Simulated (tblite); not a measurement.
C7H17NSi: geometry relaxation (part 1 of 2)

C7H17NSi, computed with GFN2-xTB geometry optimisation, gas phase (tblite 0.8.0).

It belongs to a series of runs on one base structure; here: H on C replaced by isopropenyl.

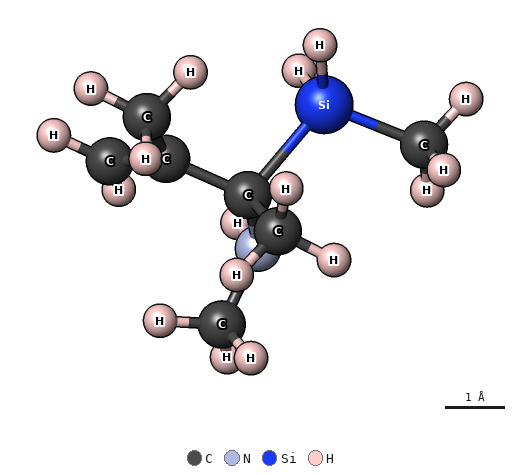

The structure as given in the input (ball-and-stick view, seen at a tilt).

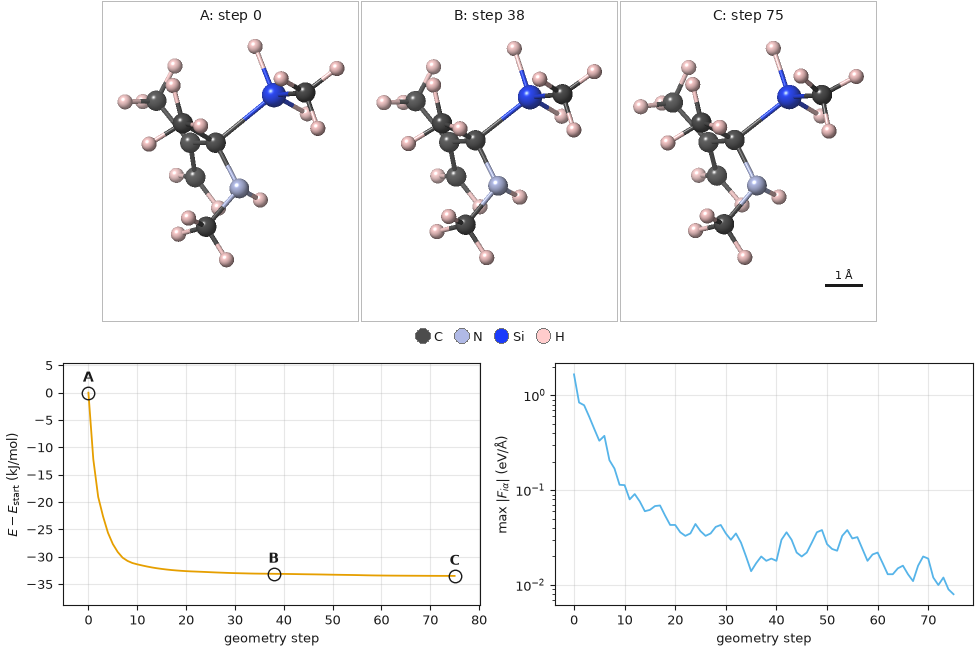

Frames of the relaxation (ball-and-stick view, seen at a tilt) above the curves, on which the letters mark them (steps are counted from 0).

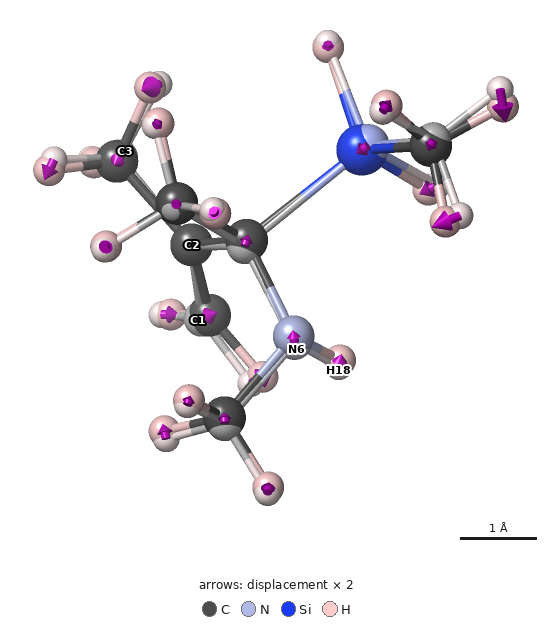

Start (faint) and end (solid) with the displacements as pink arrows, magnified 2 times (ball-and-stick view, seen at a tilt). The two geometries are laid on each other by the best rigid fit. The largest move after the best rigid fit is that of H24, 0.24 Å. Largest moves by element: H 0.24 Å, C 0.13 Å, Si 0.10 Å, N 0.08 Å. Distances before and after: C4–Si8 2.092 → 1.934 Å, C2–C4 1.548 → 1.510 Å, Si8–C9 1.858 → 1.894 Å, C2–C3 1.531 → 1.501 Å. Among the angles that change: C5–C4–N6 111.7° → 108.5°, C5–C4–Si8 106.5° → 109.6°, C1–C2–C3 117.0° → 120.0°. After 75 geometry steps the energy has fallen by 33.5 kJ/mol. The largest force component goes from 1.7 to 0.008 eV/Å. (Atoms are counted from 1 in the order of the input.)

These pictures come from the run below.

Input
```
{"job": {"kind": "relax", "xc": "GFN2-xTB", "basis": "xTB"}, "charge": 0, "multiplicity": 1}
C      2.470300    -0.360700    -0.541700
C      1.461600    -0.212900     0.348000
C      1.809700    -0.388400     1.828200
C     -0.005800     0.128500    -0.005900
C     -0.668100     1.092300     1.021300
N     -0.231700     0.571100    -1.394800
C      0.213400     1.934100    -1.678200
Si    -1.085100    -1.662000     0.076000
C     -2.868200    -1.307400    -0.307500
H      2.309100    -0.253600    -1.604500
H      3.474000    -0.590500    -0.231300
H      1.148400    -1.131300     2.298900
H      2.827700    -0.718500     1.986800
H      1.694000     0.565600     2.352300
H     -0.763500     0.658100     2.013700
H     -1.682900     1.375000     0.712400
H     -0.084100     2.020400     1.121100
H      0.222200    -0.083700    -2.034800
H     -0.403100     2.673400    -1.147100
H      0.101900     2.128900    -2.739300
H      1.260100     2.104300    -1.417500
H     -0.508900    -2.591900    -0.937000
H     -0.944900    -2.232700     1.451300
H     -3.472900    -2.230600    -0.297800
H     -2.981100    -0.843600    -1.293800
H     -3.313000    -0.621400     0.434600
```

The first line tells a small driver script what to run in tblite; the rest is the geometry in Å.

Run as:
```bash
OMP_NUM_THREADS=1 python <driver script> task.json out
```

Log
```
step      E/eV     max force
  0    -768.75198    1.835
  1    -768.87800    1.039
  2    -768.94931    0.787
  3    -768.98630    0.600
  4    -769.01719    0.482
  5    -769.03863    0.364
  6    -769.05364    0.404
  7    -769.06443    0.249
  8    -769.07053    0.199
  9    -769.07456    0.118
 10    -769.07707    0.113
 11    -769.07920    0.088
 12    -769.08119    0.095
 13    -769.08297    0.085
 14    -769.08447    0.080
 15    -769.08575    0.070
 16    -769.08689    0.079
 17    -769.08786    0.080
 18    -769.08866    0.062
 19    -769.08936    0.050
 20    -769.08995    0.048
 21    -769.09042    0.040
 22    -769.09079    0.035
 23    -769.09116    0.041
 24    -769.09156    0.044
 25    -769.09199    0.042
 26    -769.09240    0.036
 27    -769.09277    0.044
 28    -769.09313    0.043
 29    -769.09346    0.046
 30    -769.09373    0.037
 31    -769.09397    0.034
 32    -769.09419    0.037
 33    -769.09442    0.036
 34    -769.09460    0.024
 35    -769.09472    0.019
 36    -769.09480    0.019
 37    -769.09489    0.023
 38    -769.09501    0.026
 39    -769.09512    0.022
 40    -769.09523    0.021
 41    -769.09534    0.030
 42    -769.09549    0.037
 43    -769.09565    0.032
 44    -769.09581    0.031
 45    -769.09594    0.028
 46    -769.09606    0.024
 47    -769.09620    0.028
 48    -769.09636    0.037
 49    -769.09654    0.039
 50    -769.09670    0.028
 51    -769.09686    0.032
 52    -769.09700    0.028
 53    -769.09713    0.035
 54    -769.09727    0.040
 55    -769.09744    0.034
 56    -769.09765    0.037
 57    -769.09786    0.031
 58    -769.09803    0.021
 59    -769.09816    0.023
 60    -769.09826    0.023
 61    -769.09835    0.018
 62    -769.09843    0.016
 63    -769.09849    0.017
 64    -769.09855    0.018
 65    -769.09860    0.018
 66    -769.09866    0.016
 67    -769.09870    0.015
 68    -769.09875    0.017
 69    -769.09881    0.021
 70    -769.09886    0.019
 71    -769.09890    0.013
 72    -769.09893    0.015
 73    -769.09895    0.016
 74    -769.09898    0.013
 75    -769.09900    0.008
```

Trajectory as extended XYZ (Å, eV, eV/Å), 19 of the 76 frames kept, from step=0 to step=75
```
26
Properties=species:S:1:pos:R:3:forces:R:3 step=0 energy=-768.75198
C     2.4703   -0.3607   -0.5417   -1.4780   0.2420   0.5700
C     1.4616   -0.2129    0.3480    0.6220   0.1760  -0.1160
C     1.8097   -0.3884    1.8282   -0.7790   0.1410  -0.2980
C    -0.0058    0.1285   -0.0059   -0.2010  -1.5030   0.3570
C    -0.6681    1.0923    1.0213    0.2740   0.2080  -0.4710
N    -0.2317    0.5711   -1.3948    0.0900   0.2160   0.6600
C     0.2134    1.9341   -1.6782   -0.1340  -0.0450   0.0470
Si   -1.0851   -1.6620    0.0760    1.6630   0.7600   0.1580
C    -2.8682   -1.3074   -0.3075   -1.1730   0.2040  -0.0310
H     2.3091   -0.2536   -1.6045    0.1030  -0.0030   0.0700
H     3.4740   -0.5905   -0.2313   -0.0710  -0.0510   0.0070
H     1.1484   -1.1313    2.2989    0.1120   0.3270  -0.1940
H     2.8277   -0.7185    1.9868    0.1640  -0.0500  -0.2630
H     1.6940    0.5656    2.3523   -0.0760  -0.1750  -0.0610
H    -0.7635    0.6581    2.0137    0.1840  -0.2000  -0.1360
H    -1.6829    1.3750    0.7124    0.3730  -0.1790  -0.1840
H    -0.0841    2.0204    1.1211   -0.1290  -0.2960  -0.0540
H     0.2222   -0.0837   -2.0348   -0.0780   0.2400   0.2830
H    -0.4031    2.6734   -1.1471    0.1090  -0.3790  -0.0540
H     0.1019    2.1289   -2.7393   -0.0720  -0.0460  -0.2070
H     1.2601    2.1043   -1.4175    0.1690   0.0610   0.1230
H    -0.5089   -2.5919   -0.9370   -0.0990   0.2420   0.2990
H    -0.9449   -2.2327    1.4513   -0.0240   0.1280  -0.3910
H    -3.4729   -2.2306   -0.2978    0.2770   0.4460  -0.0240
H    -2.9811   -0.8436   -1.2938    0.0050  -0.1260   0.2980
H    -3.3130   -0.6214    0.4346    0.1700  -0.3380  -0.3880
26
Properties=species:S:1:pos:R:3:forces:R:3 step=4 energy=-769.01719
C     2.4253   -0.3529   -0.5298   -0.0310   0.0180  -0.1150
C     1.4533   -0.2025    0.3630   -0.0770  -0.0830   0.0330
C     1.7921   -0.3799    1.8175   -0.1130   0.0280   0.0490
C    -0.0118    0.0658    0.0184    0.1840   0.4430  -0.0510
C    -0.6495    1.0719    1.0026    0.0250   0.0520   0.0640
N    -0.2259    0.5696   -1.3499   -0.0410   0.0560  -0.0630
C     0.2184    1.9231   -1.6708   -0.0190  -0.0500   0.1180
Si   -1.0213   -1.5981    0.0762   -0.3080  -0.1370  -0.0380
C    -2.8685   -1.3001   -0.3053    0.0720   0.0840   0.0250
H     2.3077   -0.2526   -1.5958   -0.1660   0.0270  -0.0190
H     3.4379   -0.5864   -0.2341   -0.1080   0.0290   0.0810
H     1.1418   -1.1140    2.2858   -0.1250  -0.0040  -0.0130
H     2.8170   -0.7147    1.9561    0.0410  -0.0010  -0.1520
H     1.6827    0.5597    2.3508   -0.0610   0.1050   0.0660
H    -0.7460    0.6444    1.9938    0.0520  -0.1600   0.0940
H    -1.6530    1.3568    0.6863    0.1000  -0.1640  -0.2120
H    -0.0801    1.9996    1.1080    0.1310  -0.1990  -0.1530
H     0.2121   -0.0635   -2.0082    0.0010  -0.1300   0.0380
H    -0.4010    2.6491   -1.1453   -0.0130  -0.0430   0.0550
H     0.0952    2.1143   -2.7431   -0.0130  -0.2340   0.1900
H     1.2680    2.1105   -1.4096    0.0300   0.0110   0.0230
H    -0.5110   -2.5680   -0.9117    0.0910   0.1640   0.0790
H    -0.9417   -2.2191    1.4182    0.0800   0.1080  -0.1120
H    -3.4600   -2.2157   -0.2984    0.2510   0.0530   0.0300
H    -2.9865   -0.8458   -1.2843    0.0060   0.0290   0.0020
H    -3.3162   -0.6290    0.4232    0.0120  -0.0020  -0.0200
26
Properties=species:S:1:pos:R:3:forces:R:3 step=8 energy=-769.07053
C     2.4046   -0.3489   -0.5349    0.0240  -0.0120   0.0100
C     1.4412   -0.2032    0.3665   -0.0060   0.0560  -0.0470
C     1.7774   -0.3727    1.8206   -0.0040   0.0050  -0.0360
C    -0.0035    0.0785    0.0209   -0.1040  -0.1690   0.0080
C    -0.6397    1.0625    1.0070    0.0170  -0.0380  -0.0310
N    -0.2275    0.5704   -1.3414    0.0040  -0.0840   0.0020
C     0.2224    1.9150   -1.6528   -0.0040  -0.0010  -0.0010
Si   -1.0289   -1.5780    0.0708    0.0420   0.0250   0.0000
C    -2.8601   -1.2817   -0.3058    0.0160   0.0460  -0.0220
H     2.2775   -0.2472   -1.5988   -0.1050   0.0070  -0.0050
H     3.4097   -0.5814   -0.2246    0.0400  -0.0040  -0.0300
H     1.1200   -1.1079    2.2808   -0.0010   0.0210   0.0160
H     2.8085   -0.7105    1.9231   -0.0850   0.0200   0.0480
H     1.6695    0.5693    2.3582    0.0040  -0.0380  -0.0160
H    -0.7320    0.6187    1.9952   -0.0220   0.0380  -0.0320
H    -1.6301    1.3263    0.6454   -0.0230   0.0040   0.0320
H    -0.0525    1.9739    1.0850    0.0600   0.0440   0.0570
H     0.2072   -0.0752   -1.9906   -0.0010  -0.0510  -0.0040
H    -0.4040    2.6366   -1.1325   -0.0050   0.0300   0.0530
H     0.0905    2.0749   -2.7214    0.0060   0.0030  -0.0530
H     1.2735    2.1129   -1.4012   -0.0100  -0.0310   0.0500
H    -0.4929   -2.5365   -0.8966    0.1150   0.0190  -0.0980
H    -0.9271   -2.1994    1.3965    0.0420   0.0100   0.1100
H    -3.4186   -2.2105   -0.2935    0.0560  -0.0880   0.0110
H    -2.9876   -0.8382   -1.2847   -0.0150   0.0890  -0.0840
H    -3.3186   -0.6251    0.4222   -0.0420   0.0970   0.0620
26
Properties=species:S:1:pos:R:3:forces:R:3 step=12 energy=-769.08119
C     2.4021   -0.3489   -0.5372   -0.0350   0.0070  -0.0140
C     1.4381   -0.2004    0.3627    0.0110  -0.0550   0.0340
C     1.7700   -0.3703    1.8163   -0.0140  -0.0030   0.0320
C    -0.0093    0.0675    0.0204    0.0510   0.0620  -0.0130
C    -0.6358    1.0593    1.0035   -0.0140   0.0260   0.0080
N    -0.2297    0.5602   -1.3420   -0.0270   0.0120  -0.0220
C     0.2198    1.9094   -1.6489   -0.0130  -0.0390  -0.0020
Si   -1.0274   -1.5807    0.0709    0.0230  -0.0400   0.0110
C    -2.8592   -1.2696   -0.3088    0.0120  -0.0020   0.0060
H     2.2541   -0.2459   -1.5989   -0.0050  -0.0150  -0.0020
H     3.4099   -0.5798   -0.2304   -0.0130   0.0200  -0.0670
H     1.1140   -1.1030    2.2815   -0.0340   0.0030  -0.0090
H     2.7969   -0.7082    1.9256    0.0330  -0.0240   0.0270
H     1.6664    0.5680    2.3575   -0.0220   0.0390  -0.0080
H    -0.7336    0.6198    1.9916   -0.0150  -0.0040   0.0160
H    -1.6274    1.3227    0.6440    0.0080   0.0530   0.0210
H    -0.0401    1.9687    1.0885   -0.0220  -0.0450  -0.0020
H     0.2065   -0.0873   -1.9890   -0.0060  -0.0010  -0.0090
H    -0.4033    2.6348   -1.1235    0.0120  -0.0700  -0.0280
H     0.0914    2.0677   -2.7206    0.0110   0.0210   0.0410
H     1.2707    2.1063   -1.3908   -0.0330  -0.0480   0.0160
H    -0.4690   -2.5230   -0.9087    0.0320   0.0530  -0.0010
H    -0.9166   -2.1916    1.4078    0.0090   0.0190  -0.0200
H    -3.3966   -2.2153   -0.2916    0.0130   0.0910  -0.0220
H    -2.9902   -0.8240   -1.2917    0.0020  -0.0110   0.0780
H    -3.3226   -0.6137    0.4251    0.0340  -0.0490  -0.0710
26
Properties=species:S:1:pos:R:3:forces:R:3 step=17 energy=-769.08786
C     2.3935   -0.3494   -0.5425    0.0050  -0.0090  -0.0090
C     1.4369   -0.2060    0.3658   -0.0100   0.0410  -0.0200
C     1.7652   -0.3698    1.8217    0.0020   0.0060  -0.0310
C    -0.0096    0.0669    0.0205   -0.0090   0.0050   0.0320
C    -0.6366    1.0592    1.0047    0.0080  -0.0030   0.0040
N    -0.2370    0.5498   -1.3450    0.0100  -0.0190   0.0330
C     0.2166    1.8962   -1.6467    0.0030   0.0010   0.0050
Si   -1.0174   -1.5824    0.0720   -0.0180   0.0240  -0.0090
C    -2.8465   -1.2633   -0.3095    0.0130  -0.0150  -0.0040
H     2.2331   -0.2489   -1.6026   -0.0140  -0.0060  -0.0040
H     3.4079   -0.5735   -0.2549   -0.0070  -0.0030  -0.0120
H     1.0996   -1.0978    2.2819    0.0120   0.0250   0.0110
H     2.7922   -0.7121    1.9372   -0.0420   0.0070   0.0200
H     1.6581    0.5754    2.3530    0.0070  -0.0270  -0.0090
H    -0.7399    0.6183    1.9927   -0.0110   0.0000  -0.0210
H    -1.6250    1.3371    0.6474    0.0120   0.0130  -0.0020
H    -0.0327    1.9606    1.0923    0.0060   0.0200   0.0190
H     0.2028   -0.0974   -1.9906   -0.0190  -0.0060   0.0090
H    -0.4062    2.6171   -1.1205   -0.0370   0.0060   0.0180
H     0.0955    2.0684   -2.7151    0.0100  -0.0080  -0.0270
H     1.2642    2.0855   -1.3774    0.0250  -0.0170   0.0070
H    -0.4405   -2.4993   -0.9189    0.0080   0.0000   0.0100
H    -0.9060   -2.1832    1.4118    0.0020  -0.0240  -0.0200
H    -3.3846   -2.2041   -0.2975   -0.0480  -0.0470  -0.0170
H    -2.9875   -0.8124   -1.2850    0.0600   0.0160  -0.0500
H    -3.3170   -0.6122    0.4187    0.0310   0.0200   0.0690
26
Properties=species:S:1:pos:R:3:forces:R:3 step=21 energy=-769.09042
C     2.3894   -0.3508   -0.5475   -0.0070   0.0100  -0.0040
C     1.4367   -0.2023    0.3644    0.0030  -0.0190   0.0010
C     1.7625   -0.3681    1.8201   -0.0070   0.0140   0.0060
C    -0.0107    0.0688    0.0243    0.0030  -0.0040  -0.0190
C    -0.6362    1.0624    1.0072    0.0090   0.0120  -0.0100
N    -0.2396    0.5455   -1.3427   -0.0220   0.0190  -0.0070
C     0.2156    1.8915   -1.6449   -0.0030  -0.0050   0.0020
Si   -1.0152   -1.5803    0.0714    0.0000  -0.0320   0.0070
C    -2.8435   -1.2640   -0.3110   -0.0070   0.0000  -0.0020
H     2.2223   -0.2520   -1.6067   -0.0100  -0.0030  -0.0050
H     3.4063   -0.5721   -0.2678   -0.0090  -0.0140   0.0100
H     1.0942   -1.0912    2.2838   -0.0100   0.0090  -0.0150
H     2.7857   -0.7138    1.9460    0.0100  -0.0020  -0.0190
H     1.6558    0.5765    2.3499    0.0090   0.0240   0.0110
H    -0.7456    0.6165    1.9919   -0.0080   0.0170  -0.0030
H    -1.6220    1.3473    0.6479    0.0090  -0.0010  -0.0060
H    -0.0289    1.9617    1.0983    0.0020   0.0000   0.0300
H     0.1968   -0.1034   -1.9890   -0.0130  -0.0050   0.0250
H    -0.4136    2.6086   -1.1178    0.0330   0.0020  -0.0160
H     0.0999    2.0663   -2.7148    0.0060  -0.0200   0.0210
H     1.2645    2.0727   -1.3710   -0.0260   0.0260   0.0040
H    -0.4278   -2.4893   -0.9200    0.0020  -0.0100   0.0020
H    -0.9018   -2.1859    1.4078    0.0000  -0.0300  -0.0020
H    -3.3893   -2.2032   -0.3049    0.0050   0.0360  -0.0160
H    -2.9720   -0.8066   -1.2874    0.0150  -0.0010   0.0290
H    -3.3046   -0.6120    0.4260    0.0190  -0.0240  -0.0240
26
Properties=species:S:1:pos:R:3:forces:R:3 step=25 energy=-769.09199
C     2.3854   -0.3502   -0.5515   -0.0040  -0.0160   0.0070
C     1.4354   -0.2023    0.3630   -0.0130   0.0200   0.0030
C     1.7602   -0.3634    1.8195    0.0120  -0.0010  -0.0020
C    -0.0124    0.0689    0.0251   -0.0170  -0.0010   0.0330
C    -0.6340    1.0657    1.0073   -0.0190  -0.0090   0.0260
N    -0.2464    0.5445   -1.3404    0.0080  -0.0190   0.0150
C     0.2145    1.8872   -1.6430    0.0010   0.0080  -0.0010
Si   -1.0130   -1.5852    0.0726    0.0300   0.0020   0.0090
C    -2.8386   -1.2649   -0.3124    0.0370   0.0010   0.0010
H     2.2122   -0.2548   -1.6104    0.0050  -0.0030   0.0040
H     3.4020   -0.5748   -0.2737   -0.0050  -0.0040  -0.0010
H     1.0879   -1.0836    2.2814   -0.0080   0.0090   0.0020
H     2.7820   -0.7146    1.9464    0.0000   0.0070  -0.0160
H     1.6572    0.5823    2.3497    0.0110   0.0010  -0.0160
H    -0.7514    0.6195    1.9903   -0.0090  -0.0090   0.0230
H    -1.6173    1.3542    0.6455   -0.0040   0.0160  -0.0170
H    -0.0249    1.9627    1.1097    0.0110  -0.0080  -0.0140
H     0.1887   -0.1088   -1.9824   -0.0080  -0.0030  -0.0220
H    -0.4122    2.6062   -1.1189   -0.0190   0.0370  -0.0010
H     0.1041    2.0594   -2.7123   -0.0040  -0.0020  -0.0290
H     1.2606    2.0709   -1.3649    0.0230  -0.0020   0.0090
H    -0.4185   -2.4862   -0.9205    0.0040  -0.0250  -0.0110
H    -0.8987   -2.1971    1.4048    0.0020  -0.0300   0.0150
H    -3.3930   -2.1971   -0.3144   -0.0040  -0.0200  -0.0120
H    -2.9575   -0.8006   -1.2849   -0.0080   0.0290  -0.0160
H    -3.2932   -0.6154    0.4279   -0.0230   0.0210   0.0090
26
Properties=species:S:1:pos:R:3:forces:R:3 step=29 energy=-769.09346
C     2.3798   -0.3529   -0.5536   -0.0060  -0.0040   0.0010
C     1.4327   -0.1988    0.3629    0.0090  -0.0050   0.0030
C     1.7598   -0.3587    1.8184   -0.0040   0.0020  -0.0040
C    -0.0160    0.0690    0.0308    0.0140   0.0000  -0.0170
C    -0.6362    1.0678    1.0124   -0.0020  -0.0080  -0.0070
N    -0.2511    0.5431   -1.3357    0.0020   0.0300   0.0040
C     0.2134    1.8857   -1.6415   -0.0010   0.0020   0.0000
Si   -1.0054   -1.5925    0.0761   -0.0250  -0.0110  -0.0030
C    -2.8301   -1.2648   -0.3137   -0.0270   0.0170  -0.0040
H     2.2050   -0.2585   -1.6123    0.0020  -0.0060   0.0060
H     3.3967   -0.5790   -0.2780   -0.0040  -0.0010   0.0040
H     1.0813   -1.0741    2.2795    0.0170   0.0100   0.0170
H     2.7800   -0.7140    1.9422    0.0040  -0.0050   0.0030
H     1.6620    0.5887    2.3463    0.0110   0.0010  -0.0070
H    -0.7601    0.6212    1.9948   -0.0240   0.0030   0.0030
H    -1.6137    1.3643    0.6404   -0.0010   0.0050   0.0200
H    -0.0198    1.9605    1.1174   -0.0080  -0.0240  -0.0130
H     0.1786   -0.1129   -1.9798   -0.0120   0.0260   0.0090
H    -0.4131    2.6115   -1.1229   -0.0010  -0.0180  -0.0270
H     0.1075    2.0519   -2.7137    0.0050   0.0010   0.0220
H     1.2595    2.0695   -1.3584   -0.0160  -0.0180  -0.0120
H    -0.4102   -2.4901   -0.9226   -0.0040   0.0020   0.0150
H    -0.8955   -2.2160    1.4051    0.0070  -0.0040  -0.0110
H    -3.3946   -2.1926   -0.3267    0.0430   0.0150  -0.0060
H    -2.9450   -0.7894   -1.2830    0.0120   0.0030   0.0150
H    -3.2864   -0.6164    0.4289    0.0060  -0.0120  -0.0090
```

The GFN2-xTB geometry optimisation behind this (26 atoms in its input) took 0.77 s of wall time on one thread of Arm Neoverse V1, with a peak memory of 0.18 GiB. The host was shared with other jobs.
